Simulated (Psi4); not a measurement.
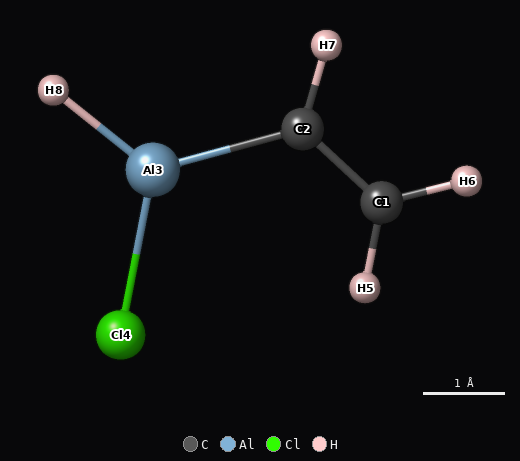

The structure (ball-and-stick view, seen at a tilt; atoms are numbered from 1 in the order of the input). Sticks mark near contacts.

C2H4AlCl: energy and gradient calculation

- system: C2H4AlCl, SMILES C=[CH][AlH][Cl]
- method: PBE/def2-TZVP, RKS (Psi4 1.11)

The geometry comes from this level: PBE0-D4/def2-TZVP.

The program's output:
```
Psi4 1.11 release

gradient() will perform analytic gradient computation.

   => Loading Basis Set <=

    Name: DEF2-TZVP
    Role: ORBITAL
    Keyword: BASIS

         ---------------------------------------------------------
                                   SCF
                              RKS Reference
                        1 Threads,   1525 MiB Core
         ---------------------------------------------------------

  ==> Geometry <==

    Molecular point group: c1
    Full point group: C1

    Geometry (in Angstrom), charge = 0, multiplicity = 1:

       Center              X                  Y                   Z               Mass
    ------------   -----------------  -----------------  -----------------  -----------------
         C            0.023279231323     2.315308964173     0.009841552058    12.000000000000
         C            0.839379231323     1.490408964173     0.670741552058    12.000000000000
         AL           0.663379231323    -0.425791035827     0.533141552058    26.981538530000
         CL          -0.880420768677    -1.144591035827    -0.702458447942    34.968852682000
         H           -0.772420768677     1.941808964173    -0.630558447942     1.007825032230
         H            0.106979231323     3.398508964173     0.073841552058     1.007825032230
         H            1.610579231323     1.947508964173     1.291241552058     1.007825032230
         H            1.571579231323    -1.488291035827     1.262041552058     1.007825032230

  Running in c1 symmetry.

  Rotational constants: A =      0.28788  B =      0.08789  C =      0.06733 [cm^-1]
  Rotational constants: A =   8630.52959  B =   2634.93917  C =   2018.64093 [MHz]
  Nuclear repulsion =  172.957670444223368

  Charge       = 0
  Multiplicity = 1
  Electrons    = 46
  Nalpha       = 23
  Nbeta        = 23

  ==> Algorithm <==

  SCF Algorithm Type is DF.
  DIIS enabled.
  MOM disabled.
  Fractional occupation disabled.
  Guess Type is HUCKEL.
  Energy threshold   = 1.00e-08
  Density threshold  = 1.00e-08
  Integral threshold = 1.00e-12

  ==> Primary Basis <==

  Basis Set: DEF2-TZVP
    Blend: DEF2-TZVP
    Number of shells: 64
    Number of basis functions: 160
    Number of Cartesian functions: 180
    Spherical Harmonics?: true
    Max angular momentum: 3

  ==> DFT Potential <==

   => LibXC <=

    Version 7.1.2

   => Composite Functional: PBE <=

    PBE GGA Exchange-Correlation Functional

    Deriv               =              1
    GGA                 =           TRUE
    Meta                =          FALSE

    Exchange Hybrid     =          FALSE
    MP2 Hybrid          =          FALSE

   => Exchange Functionals <=

    1.0000     XC_GGA_X_PBE

   => Correlation Functionals <=

    1.0000     XC_GGA_C_PBE

   => LibXC Density Thresholds  <==

    XC_GGA_C_PBE:  1.00E-12
    XC_GGA_X_PBE:  1.00E-15

   => Molecular Quadrature <=

    Radial Scheme          =       TREUTLER
    Pruning Scheme         =           NONE
    Nuclear Scheme         =       TREUTLER

    Blocking Scheme        =         OCTREE
    BS radius alpha        =              1
    Pruning alpha          =              1
    Radial Points          =             75
    Spherical Points       =            302
    Total Points           =         173016
    Total Blocks           =           1346
    Max Points             =            256
    Max Functions          =            155
    Weights Tolerance      =       1.00E-15

   => Loading Basis Set <=

    Name: (DEF2-TZVP AUX)
    Role: JKFIT
    Keyword: DF_BASIS_SCF

  ==> Integral Setup <==

  DFHelper Memory: AOs need 0.095 GiB; user supplied 0.523 GiB.
  SCF_SUBTYPE=INCORE selected. In-core MEM_DF algorithm will be used.
  Using in-core AOs.

  ==> MemDFJK: Density-Fitted J/K Matrices <==

    J tasked:                   Yes
    K tasked:                    No
    wK tasked:                   No
    Memory [MiB]:               535
    Algorithm:                 Core
    Schwarz Cutoff:           1E-12
    Mask sparsity (%):       3.7188
    Fitting Condition:        1E-10

   => Auxiliary Basis Set <=

  Basis Set: (DEF2-TZVP AUX)
    Blend: DEF2-UNIVERSAL-JKFIT
    Number of shells: 150
    Number of basis functions: 478
    Number of Cartesian functions: 568
    Spherical Harmonics?: true
    Max angular momentum: 4

  Cached 100.0% of DFT collocation blocks in 0.595 [GiB].

  Minimum eigenvalue in the overlap matrix is 1.9565492927E-04.
  Reciprocal condition number of the overlap matrix is 2.6700386147E-05.
    Using symmetric orthogonalization.

  ==> Pre-Iterations <==

   -------------------------------------------------------
    Irrep   Nso     Nmo     Nalpha   Nbeta   Ndocc  Nsocc
   -------------------------------------------------------
     A        160     160      23      23      23       0
   -------------------------------------------------------
    Total     160     160      23      23      23       0
   -------------------------------------------------------

  ==> Iterations <==

                           Total Energy        Delta E     RMS |[F,P]|

   @DF-RKS iter   1:  -780.04871493988026   -7.80049e+02   1.00089e-02 DIIS/ADIIS
   @DF-RKS iter   2:  -777.89898355016760    2.14973e+00   1.15172e-02 DIIS/ADIIS
   @DF-RKS iter   3:  -778.78200233277937   -8.83019e-01   9.87822e-03 DIIS/ADIIS
   @DF-RKS iter   4:  -780.83209701245266   -2.05009e+00   2.03437e-03 DIIS/ADIIS
   @DF-RKS iter   5:  -780.83514972972989   -3.05272e-03   2.15912e-03 DIIS/ADIIS
   @DF-RKS iter   6:  -780.89870024302786   -6.35505e-02   2.08765e-04 DIIS/ADIIS
   @DF-RKS iter   7:  -780.89859568955217    1.04553e-04   2.37086e-04 DIIS/ADIIS
   @DF-RKS iter   8:  -780.89938297788319   -7.87288e-04   5.07031e-05 DIIS
   @DF-RKS iter   9:  -780.89941716609883   -3.41882e-05   1.02572e-05 DIIS
   @DF-RKS iter  10:  -780.89941877707395   -1.61098e-06   2.43326e-06 DIIS
   @DF-RKS iter  11:  -780.89941887150701   -9.44331e-08   7.08755e-07 DIIS
   @DF-RKS iter  12:  -780.89941887816406   -6.65705e-09   1.73522e-07 DIIS
   @DF-RKS iter  13:  -780.89941887867383   -5.09772e-10   2.85875e-08 DIIS
   @DF-RKS iter  14:  -780.89941887868736   -1.35287e-11   8.57628e-09 DIIS
  Energy and wave function converged.

  ==> Post-Iterations <==

   Electrons on quadrature grid:
      Ntotal   =   46.0000333288 ; deviation = 3.333e-05

    Orbital Energies [Eh]
    ---------------------

    Doubly Occupied:

       1A   -100.640837     2A    -55.384799     3A     -9.900466
       4A     -9.881592     5A     -9.156488     6A     -6.975125
       7A     -6.972307     8A     -6.971177     9A     -3.945053
      10A     -2.552851    11A     -2.545878    12A     -2.542025
      13A     -0.732559    14A     -0.695692    15A     -0.517783
      16A     -0.424395    17A     -0.383631    18A     -0.356602
      19A     -0.305551    20A     -0.294008    21A     -0.286707
      22A     -0.264398    23A     -0.256472

    Virtual:

      24A     -0.092621    25A     -0.021366    26A     -0.018761
      27A      0.014832    28A      0.036524    29A      0.068977
      30A      0.088170    31A      0.103347    32A      0.119418
      33A      0.124163    34A      0.129558    35A      0.148097
      36A      0.154493    37A      0.183671    38A      0.197097
      39A      0.203002    40A      0.225722    41A      0.227727
      42A      0.233915    43A      0.275541    44A      0.281327
      45A      0.330495    46A      0.345362    47A      0.349146
      48A      0.355313    49A      0.388970    50A      0.393608
      51A      0.417119    52A      0.418168    53A      0.445880
      54A      0.460837    55A      0.487471    56A      0.488117
      57A      0.492383    58A      0.498581    59A      0.549135
      60A      0.550545    61A      0.627065    62A      0.646178
      63A      0.655031    64A      0.670430    65A      0.703216
      66A      0.737437    67A      0.763272    68A      0.792250
      69A      0.800910    70A      0.824990    71A      0.840340
      72A      0.855404    73A      0.898048    74A      0.919801
      75A      0.950011    76A      0.994689    77A      1.013461
      78A      1.034064    79A      1.043107    80A      1.090168
      81A      1.136378    82A      1.173905    83A      1.196468
      84A      1.254761    85A      1.391416    86A      1.409518
      87A      1.500142    88A      1.531145    89A      1.580150
      90A      1.663367    91A      1.684125    92A      1.690390
      93A      1.698022    94A      1.741957    95A      1.754110
      96A      1.763606    97A      1.799019    98A      1.800525
      99A      1.859649   100A      1.861282   101A      1.873787
     102A      1.910212   103A      1.965888   104A      1.997248
     105A      2.008373   106A      2.021301   107A      2.047259
     108A      2.078677   109A      2.094011   110A      2.121185
     111A      2.162077   112A      2.176293   113A      2.201486
     114A      2.238062   115A      2.255213   116A      2.294485
     117A      2.304488   118A      2.346189   119A      2.480288
     120A      2.484367   121A      2.501461   122A      2.585999
     123A      2.623426   124A      2.651010   125A      2.683874
     126A      2.745000   127A      2.758451   128A      2.796191
     129A      2.799405   130A      2.884220   131A      2.976101
     132A      3.042202   133A      3.064326   134A      3.080864
     135A      3.101984   136A      3.203846   137A      3.235793
     138A      3.283013   139A      3.352137   140A      3.352326
     141A      3.550527   142A      3.554451   143A      3.625340
     144A      3.942964   145A      4.085855   146A      4.244165
     147A      4.244383   148A      4.470840   149A      4.529070
     150A      4.648041   151A      7.689476   152A      8.996219
     153A      9.193072   154A      9.376189   155A     10.543139
     156A     10.598064   157A     10.819303   158A     21.746818
     159A     22.265872   160A     24.662218

    Final Occupation by Irrep:
              A
    DOCC [    23 ]
    NA   [    23 ]
    NB   [    23 ]

  @DF-RKS Final Energy:  -780.89941887868736

   => Energetics <=

    Nuclear Repulsion Energy =            172.9576704442233677
    One-Electron Energy =               -1422.0038079228716015
    Two-Electron Energy =                 526.9702539769425584
    DFT Exchange-Correlation Energy =     -58.8235353769817095
    Empirical Dispersion Energy =           0.0000000000000000
    VV10 Nonlocal Energy =                  0.0000000000000000
    Total Energy =                       -780.8994188786873565

Computation Completed

Properties will be evaluated at   0.000000,   0.000000,   0.000000 [a0]

Properties computed using the SCF density matrix

 Multipole Moments:

 ------------------------------------------------------------------------------------
     Multipole            Electronic (a.u.)      Nuclear  (a.u.)        Total (a.u.)
 ------------------------------------------------------------------------------------

 L = 1.  Multiply by 2.5417464519 to convert [e a0] to [Debye]
 Dipole X            :         -2.2316788            2.5500808            0.3184020
 Dipole Y            :         -6.3113110            6.8795713            0.5682603
 Dipole Z            :         -1.7665037            2.0203277            0.2538240
 Magnitude           :                                                    0.6990896

 ------------------------------------------------------------------------------------

	total time  =          8 seconds =       0.13 minutes

         ------------------------------------------------------------
                                   SCF GRAD
         ------------------------------------------------------------

  ==> Geometry <==

    Molecular point group: c1
    Full point group: C1

    Geometry (in Angstrom), charge = 0, multiplicity = 1:

       Center              X                  Y                   Z               Mass
    ------------   -----------------  -----------------  -----------------  -----------------
         C            0.023279231323     2.315308964173     0.009841552058    12.000000000000
         C            0.839379231323     1.490408964173     0.670741552058    12.000000000000
         AL           0.663379231323    -0.425791035827     0.533141552058    26.981538530000
         CL          -0.880420768677    -1.144591035827    -0.702458447942    34.968852682000
         H           -0.772420768677     1.941808964173    -0.630558447942     1.007825032230
         H            0.106979231323     3.398508964173     0.073841552058     1.007825032230
         H            1.610579231323     1.947508964173     1.291241552058     1.007825032230
         H            1.571579231323    -1.488291035827     1.262041552058     1.007825032230

  Nuclear repulsion =  172.957670444223368

  ==> Basis Set <==

  Basis Set: DEF2-TZVP
    Blend: DEF2-TZVP
    Number of shells: 64
    Number of basis functions: 160
    Number of Cartesian functions: 180
    Spherical Harmonics?: true
    Max angular momentum: 3

  ==> DFJKGrad: Density-Fitted SCF Gradients <==

    Gradient:                    1
    J tasked:                  Yes
    K tasked:                   No
    wK tasked:                  No
    Integrals threads:           1
    Memory [MiB]:             1144
    Schwarz Cutoff:          1E-12
    Fitting Condition:       1E-10

   => Auxiliary Basis Set <=

  Basis Set: (DEF2-TZVP AUX)
    Blend: DEF2-UNIVERSAL-JKFIT
    Number of shells: 150
    Number of basis functions: 478
    Number of Cartesian functions: 568
    Spherical Harmonics?: true
    Max angular momentum: 4

  ==> DFT Potential <==

   => LibXC <=

    Version 7.1.2

   => Composite Functional: PBE <=

    PBE GGA Exchange-Correlation Functional

    Deriv               =              1
    GGA                 =           TRUE
    Meta                =          FALSE

    Exchange Hybrid     =          FALSE
    MP2 Hybrid          =          FALSE

   => Exchange Functionals <=

    1.0000     XC_GGA_X_PBE

   => Correlation Functionals <=

    1.0000     XC_GGA_C_PBE

   => LibXC Density Thresholds  <==

    XC_GGA_C_PBE:  1.00E-12
    XC_GGA_X_PBE:  1.00E-15

   => Molecular Quadrature <=

    Radial Scheme          =       TREUTLER
    Pruning Scheme         =           NONE
    Nuclear Scheme         =       TREUTLER

    Blocking Scheme        =         OCTREE
    BS radius alpha        =              1
    Pruning alpha          =              1
    Radial Points          =             75
    Spherical Points       =            302
    Total Points           =         173016
    Total Blocks           =           1346
    Max Points             =            256
    Max Functions          =            155
    Weights Tolerance      =       1.00E-15

  -Total Gradient:
     Atom            X                  Y                   Z
    ------   -----------------  -----------------  -----------------
       1        0.003457965664    -0.003919687806     0.002783390850
       2       -0.003447389013     0.004906141220    -0.002788978638
       3       -0.001679953772     0.000524231238    -0.001355193136
       4        0.003679461415     0.002094740433     0.002946752240
       5        0.003636712510     0.001354459872     0.002933013362
       6       -0.000155489143    -0.005136311179    -0.000111264578
       7       -0.003688993451    -0.001693945042    -0.002957917350
       8       -0.001616363349     0.001999157895    -0.001305153108

	total time  =          2 seconds =       0.03 minutes

    Psi4 run time: 0:00:10.09
```

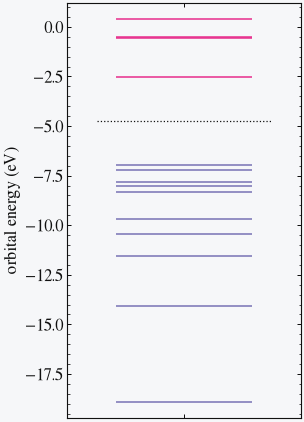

Orbital energies near the frontier; the dotted line parts filled from empty levels, and levels within 0.02 eV of each other stand side by side. Highest filled −6.98 eV, lowest empty −2.52 eV, 4.46 eV apart.

This output came from the following input.

Input (calc.inp):
```
memory 1600 MB

molecule {
  0 1
  C     -0.360500     1.303800    -0.310600
  C      0.455600     0.478900     0.350300
  Al     0.279600    -1.437300     0.212700
  Cl    -1.264200    -2.156100    -1.022900
  H     -1.156200     0.930300    -0.951000
  H     -0.276800     2.387000    -0.246600
  H      1.226800     0.936000     0.970800
  H      1.187800    -2.499800     0.941600
  units angstrom
  symmetry c1
}

set globals {
  basis    def2-TZVP
  scf_type df
  guess    huckel
}

e, wfn = gradient("pbe", return_wfn=True)
```

Launched with:
```bash
psi4 -i calc.inp -o calc.out -n 1
```

Results in brief:

```csv
quantity,value
outcome,converged
total energy,−780.899419 hartree
basis functions,160
largest force,0.340 eV/Å
HOMO,−6.98 eV
LUMO,−2.52 eV
dipole moment,1.78 D
hardware,"1 thread of Intel Xeon (Granite Rapids), 16 GiB of memory available, shared host"
wall time,11 s
peak memory,0.91 GiB
```
